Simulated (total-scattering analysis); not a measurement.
# Bcc Fe from 200 to 2270 K: peaks of G(r) and thermal motion

432 atoms of bcc Fe were heated step by step at zero pressure. The method: classical molecular dynamics, EAM Fe potential (Mendelev et al., Philos. Mag. 83, 3977 (2003)). On the left stands the X-ray G(r) at four temperatures, each an average over 5.2 ps, on the right the mean square displacement along one direction.

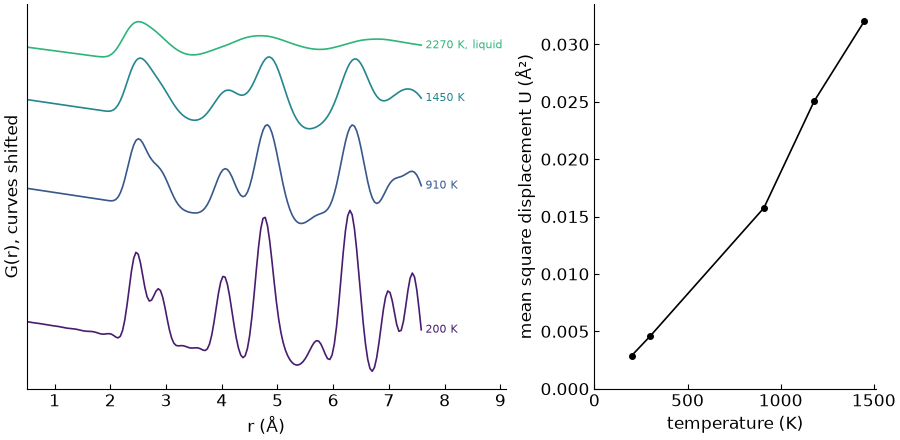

The peaks of G(r) are the distances between atoms; small ripples between them can come from the limited range of Q. Heating makes them wider and lower, since every atom swings further: U of Fe grows from 0.0029 Å² at 200 K to 0.032 Å² at 1450 K. Over that range T rises 7.2-fold and U 11.1-fold, more than in proportion, since the vibrations aren't quite harmonic. The motion is classical, so U goes to zero with the temperature; real atoms keep their zero-point motion. The crystal still holds at 1450 K, and the run at 2270 K is liquid. A periodic crystal has no surface where melting could begin and overheats, so these runs only say that the potential's melting point lies below 2270 K.

Unless a measurement is named, the values are calculated.

Measured cost: 22 s on 1 thread of Arm Neoverse V1, shared host (LAMMPS, dynamics of 29052 steps in all, Fe, 432 atoms).
